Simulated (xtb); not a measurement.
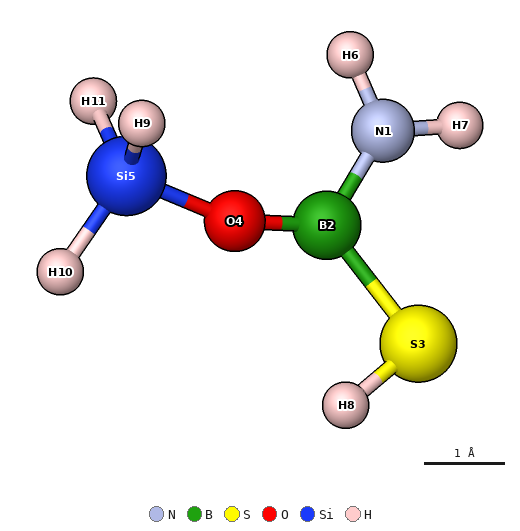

*The input geometry (ball-and-stick view, seen at a tilt; atoms are numbered from 1 in the order of the input).*

Bond lengths as drawn: B–N 1.46 Å, B–O 1.28 Å, B–S 1.89 Å, H–N 1.04 to 1.06 Å, H–S 1.32 Å, H–Si 1.46 to 1.48 Å and O–Si 1.55 Å.

**Run report: BSiNH6SO, geometry relaxation (part 1 of 3)**

System: BSiNH6SO, SMILES NB(S)O[SiH3].
Method: GFN2-xTB (xtb 6.7.1).

**The input (struc.tmol)**
```
$coord
      0.640390389113      3.268054565405      1.117678516410  n
      1.460474835417      0.772312169873      0.299162542790  b
      4.877572100272      0.202446359731      1.134251414523  s
     -0.099324005110     -0.956541569763     -0.369743813544  o
     -2.614625066032     -2.244030875732     -1.150521956456  si
     -1.222520521804      3.891909850928      1.046246868899  h
      1.761205850890      4.787980184703      1.770994632216  h
      4.809447473479     -2.173468502238      0.383028588200  h
     -3.983693848801     -2.955852912356      1.128827900545  h
     -1.738585829178     -4.429461344339     -2.619065922425  h
     -3.973186971548     -0.321858153546     -2.667235041342  h
$end
```

Launch command:
```bash
xtb struc.tmol -c 0 -o lax | tee run.log
```

**Output**
```
* xtb version 6.7.1
   ID    Z sym.   atoms
    1    7 n      1
    2    5 b      2
    3   16 s      3
    4    8 o      4
    5   14 si     5
    6    1 h      6-11

           -------------------------------------------------
          |                Calculation Setup                |
           -------------------------------------------------

          program call               : xtb struc.tmol -c 0 -o lax
          coordinate file            : struc.tmol
          omp threads                :                     1

           -------------------------------------------------
          |                 G F N 2 - x T B                 |
           -------------------------------------------------

      * Hamiltonian:
        H0-scaling (s, p, d)           1.850000    2.230000    2.230000
        zeta-weighting                 0.500000
      * Dispersion:
        s8                             2.700000
        a1                             0.520000
        a2                             5.000000
        s9                             5.000000
      * Repulsion:
        kExp                           1.500000    1.000000
        rExp                           1.000000
      * Coulomb:
        alpha                          2.000000
        third order                    shell-resolved
        anisotropic                    true
        a3                             3.000000
        a5                             4.000000
        cn-shift                       1.200000
        cn-exp                         4.000000
        max-rad                        5.000000

          ...................................................
          :                      SETUP                      :
          :.................................................:
          :  # basis functions                  38          :
          :  # atomic orbitals                  36          :
          :  # shells                           18          :
          :  # electrons                        30          :
          :  max. iterations                   250          :
          :  Hamiltonian                  GFN2-xTB          :
          :  restarted?                      false          :
          :  GBSA solvation                  false          :
          :  PC potential                    false          :
          :  electronic temp.          300.0000000     K    :
          :  accuracy                    1.0000000          :
          :  -> integral cutoff          0.2500000E+02      :
          :  -> integral neglect         0.1000000E-07      :
          :  -> SCF convergence          0.1000000E-05 Eh   :
          :  -> wf. convergence          0.1000000E-03 e    :
          :  Broyden damping             0.4000000          :
          :  net charge                          0          :
          :  unpaired electrons                  0          :
          ...................................................

 iter      E             dE          RMSdq      gap      omega  full diag
   1    -16.2984029 -0.162984E+02  0.852E+00    5.22       0.0  T
   2    -16.4838892 -0.185486E+00  0.619E+00    4.03       1.0  T
   3    -16.4990613 -0.151722E-01  0.288E+00    4.65       1.0  T
   4    -16.5150553 -0.159939E-01  0.204E+00    4.25       1.0  T
   5    -16.5304516 -0.153963E-01  0.768E-01    4.56       1.0  T
   6    -16.5310192 -0.567613E-03  0.294E-01    4.55       1.0  T
   7    -16.5311254 -0.106193E-03  0.745E-02    4.57       1.0  T
   8    -16.5311364 -0.109849E-04  0.419E-02    4.55       1.0  T
   9    -16.5311499 -0.135301E-04  0.108E-02    4.56       2.8  T
  10    -16.5311500 -0.166464E-06  0.304E-03    4.56       9.9  T
  11    -16.5311500  0.688260E-08  0.202E-03    4.56      14.9  T
  12    -16.5311501 -0.287764E-07  0.584E-04    4.56      51.6  T
  13    -16.5311501 -0.335215E-08  0.167E-04    4.56     180.5  T

   *** convergence criteria satisfied after 13 iterations ***

         #    Occupation            Energy/Eh            Energy/eV
      -------------------------------------------------------------
         1        2.0000           -0.7769327             -21.1414
       ...           ...                  ...                  ...
         9        2.0000           -0.4933557             -13.4249
        10        2.0000           -0.4702619             -12.7965
        11        2.0000           -0.4348648             -11.8333
        12        2.0000           -0.4321456             -11.7593
        13        2.0000           -0.4105994             -11.1730
        14        2.0000           -0.4092838             -11.1372
        15        2.0000           -0.3669758              -9.9859 (HOMO)
        16                         -0.1993714              -5.4252 (LUMO)
        17                         -0.1855250              -5.0484
        18                         -0.1758933              -4.7863
        19                         -0.1600583              -4.3554
        20                         -0.1492611              -4.0616
       ...                                ...                  ...
        36                          1.0668924              29.0316
      -------------------------------------------------------------
                  HL-Gap            0.1676044 Eh            4.5607 eV
             Fermi-level           -0.2831736 Eh           -7.7055 eV

 SCC (total)                   0 d,  0 h,  0 min,  0.022 sec
 SCC setup                      ...        0 min,  0.000 sec (  0.851%)
 Dispersion                     ...        0 min,  0.000 sec (  0.522%)
 classical contributions        ...        0 min,  0.000 sec (  0.152%)
 integral evaluation            ...        0 min,  0.003 sec ( 14.961%)
 iterations                     ...        0 min,  0.012 sec ( 53.611%)
 molecular gradient             ...        0 min,  0.006 sec ( 28.616%)
 printout                       ...        0 min,  0.000 sec (  1.143%)

         :::::::::::::::::::::::::::::::::::::::::::::::::::::
         ::                     SUMMARY                     ::
         :::::::::::::::::::::::::::::::::::::::::::::::::::::
         :: total energy             -16.397579539354 Eh    ::
         :: gradient norm              0.108566183370 Eh/a0 ::
         :: HOMO-LUMO gap              4.560747595990 eV    ::
         ::.................................................::
         :: SCC energy               -16.531136260206 Eh    ::
         :: -> isotropic ES            0.075093070955 Eh    ::
         :: -> anisotropic ES          0.000184607275 Eh    ::
         :: -> anisotropic XC          0.001181732215 Eh    ::
         :: -> dispersion             -0.006800314801 Eh    ::
         :: repulsion energy           0.133556720852 Eh    ::
         :: add. restraining           0.000000000000 Eh    ::
         :: total charge              -0.000000000000 e     ::
         :::::::::::::::::::::::::::::::::::::::::::::::::::::

      -----------------------------------------------------------
     |                   =====================                   |
     |                        A N C O P T                        |
     |                   =====================                   |
     |               Approximate Normal Coordinate               |
     |                Rational Function Optimizer                |
      -----------------------------------------------------------
      -----------------------------------------------------------
     |                   =====================                   |
     |                        A N C O P T                        |
     |                   =====================                   |
     |               Approximate Normal Coordinate               |
     |                Rational Function Optimizer                |
      -----------------------------------------------------------

          ...................................................
          :                      SETUP                      :
          :.................................................:
          :   optimization level               lax          :
          :   max. optcycles                   200          :
          :   ANC micro-cycles                  20          :
          :   degrees of freedom                27          :
          :.................................................:
          :   RF solver                   davidson          :
          :   write xtbopt.log                true          :
          :   linear?                        false          :
          :   energy convergence         0.2000000E-04 Eh   :
          :   grad. convergence          0.2500000E-02 Eh/α :
          :   maxmium RF displ.          1.0000000          :
          :   Hlow (freq-cutoff)         0.1000000E-01      :
          :   Hmax (freq-cutoff)         5.0000000          :
          :   S6 in model hess.         20.0000000          :
          ...................................................

generating ANC from exact Hessian ...
Using Lindh-Hessian (1995)
 Shifting diagonal of input Hessian by    1.0356875598538906E-002
 Lowest  eigenvalues of input Hessian
    0.010000    0.000000    0.000000    0.000000    0.000000    0.000000
    0.000000    0.010861    0.015199    0.018358    0.023173    0.024001
    0.031720    0.033858    0.035287    0.043151    0.053947    0.055799
 Highest eigenvalues
    0.877608    0.945679    1.077358    1.331418    1.595153    2.612044

........................................................................
.............................. CYCLE    1 ..............................
........................................................................

 iter      E             dE          RMSdq      gap      omega  full diag
   1    -16.5311501 -0.165312E+02  0.801E-05    4.56       0.0  T
   2    -16.5311501 -0.395879E-10  0.560E-05    4.56     538.7  T
   3    -16.5311501 -0.304645E-10  0.828E-06    4.56    3640.6  T
     SCC iter.                  ...        0 min,  0.004 sec
     gradient                   ...        0 min,  0.006 sec
 * total energy  :   -16.3975795 Eh     change       -0.2868319E-09 Eh
   gradient norm :     0.1085652 Eh/α   predicted     0.0000000E+00 (-100.00%)
   displ. norm   :     0.3154299 α      lambda       -0.1860141E-01
   maximum displ.:     0.1620228 α      in ANC's #10, #5, #3, ...

........................................................................
.............................. CYCLE    2 ..............................
........................................................................

 iter      E             dE          RMSdq      gap      omega  full diag
   1    -16.5454285 -0.165454E+02  0.591E-01    4.71       0.0  T
   2    -16.5458188 -0.390205E-03  0.460E-01    4.77       1.0  T
   3    -16.5458227 -0.398811E-05  0.233E-01    4.77       1.0  T
   4    -16.5457969  0.258006E-04  0.108E-01    4.80       1.0  T
   5    -16.5458497 -0.527507E-04  0.313E-02    4.79       1.0  T
   6    -16.5458498 -0.106549E-06  0.121E-02    4.79       2.5  T
   7    -16.5458499 -0.847751E-07  0.347E-03    4.79       8.7  T
   8    -16.5458499 -0.307303E-08  0.196E-03    4.79      15.4  T
   9    -16.5458499 -0.421783E-08  0.469E-04    4.79      64.3  T
  10    -16.5458499 -0.996785E-10  0.103E-04    4.79     291.8  T
     SCC iter.                  ...        0 min,  0.009 sec
     gradient                   ...        0 min,  0.006 sec
 * total energy  :   -16.4095242 Eh     change       -0.1194465E-01 Eh
   gradient norm :     0.0444872 Eh/α   predicted    -0.1022609E-01 ( -14.39%)
   displ. norm   :     0.2193683 α      lambda       -0.5115368E-02
   maximum displ.:     0.1019671 α      in ANC's #2, #16, #3, ...

........................................................................
.............................. CYCLE    3 ..............................
........................................................................

 iter      E             dE          RMSdq      gap      omega  full diag
   1    -16.5557460 -0.165557E+02  0.462E-01    4.86       0.0  T
   2    -16.5559647 -0.218739E-03  0.352E-01    4.91       1.0  T
   3    -16.5559680 -0.327882E-05  0.163E-01    4.91       1.0  T
   4    -16.5559631  0.492604E-05  0.549E-02    4.92       1.0  T
   5    -16.5559757 -0.126668E-04  0.204E-02    4.92       1.5  T
   6    -16.5559759 -0.133745E-06  0.790E-03    4.92       3.8  T
   7    -16.5559759 -0.391958E-07  0.190E-03    4.92      15.9  T
   8    -16.5559759 -0.177201E-08  0.125E-03    4.92      24.0  T
   9    -16.5559759 -0.138783E-08  0.355E-04    4.92      85.0  T
  10    -16.5559759 -0.859259E-10  0.680E-05    4.92     443.6  T
     SCC iter.                  ...        0 min,  0.009 sec
     gradient                   ...        0 min,  0.006 sec
 * total energy  :   -16.4115351 Eh     change       -0.2010875E-02 Eh
   gradient norm :     0.0160770 Eh/α   predicted    -0.2680770E-02 (  33.31%)
   displ. norm   :     0.1077392 α      lambda       -0.7964643E-03
   maximum displ.:     0.0604419 α      in ANC's #4, #3, #5, ...

........................................................................
.............................. CYCLE    4 ..............................
........................................................................

 iter      E             dE          RMSdq      gap      omega  full diag
   1    -16.5512441 -0.165512E+02  0.121E-01    4.92       0.0  T
   2    -16.5512513 -0.714747E-05  0.792E-02    4.93       1.0  T
   3    -16.5512498  0.145689E-05  0.305E-02    4.94       1.0  T
   4    -16.5512513 -0.148426E-05  0.170E-02    4.94       1.8  T
   5    -16.5512525 -0.122405E-05  0.495E-03    4.94       6.1  T
   6    -16.5512525 -0.278268E-08  0.153E-03    4.94      19.7  T
   7    -16.5512525  0.228507E-09  0.813E-04    4.94      37.1  T
   8    -16.5512525 -0.776428E-09  0.144E-04    4.94     210.0  T
     SCC iter.                  ...        0 min,  0.008 sec
     gradient                   ...        0 min,  0.006 sec
 * total energy  :   -16.4119864 Eh     change       -0.4513723E-03 Eh
   gradient norm :     0.0048675 Eh/α   predicted    -0.4028554E-03 ( -10.75%)
   displ. norm   :     0.0537545 α      lambda       -0.1005386E-03
   maximum displ.:     0.0420773 α      in ANC's #4, #2, #14, ...

........................................................................
.............................. CYCLE    5 ..............................
........................................................................

 iter      E             dE          RMSdq      gap      omega  full diag
   1    -16.5504075 -0.165504E+02  0.757E-02    4.94       0.0  T
   2    -16.5504085 -0.101130E-05  0.508E-02    4.94       1.0  T
   3    -16.5504086 -0.568767E-07  0.908E-03    4.94       3.3  T
   4    -16.5504086 -0.226033E-07  0.341E-03    4.94       8.8  T
   5    -16.5504086 -0.400451E-08  0.181E-03    4.94      16.6  T
   6    -16.5504086 -0.145740E-07  0.488E-04    4.94      61.8  T
   7    -16.5504086 -0.208868E-09  0.190E-04    4.94     158.5  T
     SCC iter.                  ...        0 min,  0.007 sec
     gradient                   ...        0 min,  0.006 sec
 * total energy  :   -16.4120555 Eh     change       -0.6908583E-04 Eh
   gradient norm :     0.0027040 Eh/α   predicted    -0.5041487E-04 ( -27.03%)
   displ. norm   :     0.0491512 α      lambda       -0.4188351E-04
   maximum displ.:     0.0345853 α      in ANC's #4, #2, #14, ...

........................................................................
.............................. CYCLE    6 ..............................
........................................................................

 iter      E             dE          RMSdq      gap      omega  full diag
   1    -16.5503491 -0.165503E+02  0.684E-02    4.95       0.0  T
   2    -16.5503495 -0.382541E-06  0.454E-02    4.95       1.0  T
   3    -16.5503494  0.274935E-07  0.679E-03    4.95       4.4  T
   4    -16.5503495 -0.518509E-07  0.347E-03    4.95       8.7  T
   5    -16.5503495 -0.470844E-07  0.170E-03    4.95      17.8  T
   6    -16.5503495 -0.588762E-08  0.308E-04    4.95      97.9  T
   7    -16.5503495 -0.238103E-10  0.119E-04    4.95     252.7  T
     SCC iter.                  ...        0 min,  0.006 sec
     gradient                   ...        0 min,  0.006 sec
 * total energy  :   -16.4120804 Eh     change       -0.2489980E-04 Eh
   gradient norm :     0.0019646 Eh/α   predicted    -0.2099075E-04 ( -15.70%)
   displ. norm   :     0.0313946 α      lambda       -0.7069653E-05
   maximum displ.:     0.0278341 α      in ANC's #2, #4, #6, ...

........................................................................
.............................. CYCLE    7 ..............................
........................................................................
```

Time and hardware: the xtb run behind this (11 atoms in its input) needed 0.23 s of wall time on one thread of Intel Xeon at 2.5 GHz (Skylake/Cascade Lake). The host was shared with other jobs, which can slow a run.
